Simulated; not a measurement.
# Electronic density of states of amorphous Cd₆Zn₂₅Se₆Te₂₅

Amorphous Cd₆Zn₂₅Se₆Te₂₅. The cell has 62 atoms. It was melted and quenched with a classical force field, then relaxed with the functional used here. Computed with PBE (a plane-wave cutoff of 420 eV and the Γ point alone). The curves show what each element contributes.

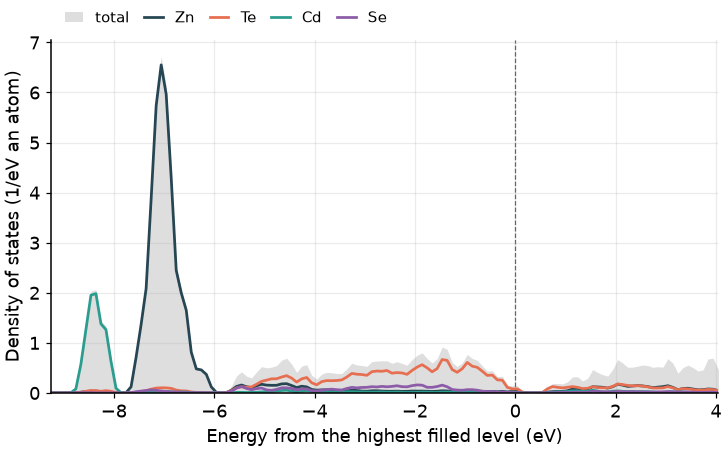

Filled and empty levels are 0.7 eV apart. Only the Γ point was run; other k-points may narrow this a little. The uppermost 1.5 eV of filled states are mostly Te p (about 80 %). In the first eV above the gap, Te p has the largest share (about 35 %). Above the gap the curves fall short of the total, since atomic orbitals describe the empty states only in part. Gaps from PBE are as a rule too small. Spin–orbit coupling is left out. Another cell of the same composition would give somewhat different levels, above all at the edges of the gap, where single levels can stand apart from the rest.

Measured cost: 39 s on 4 threads of Arm Neoverse V1, shared host (SCF and DOS, PBE, Zn25Cd6Te25Se6, 62 atoms, k-mesh 1×1×1, cutoff 420 eV).
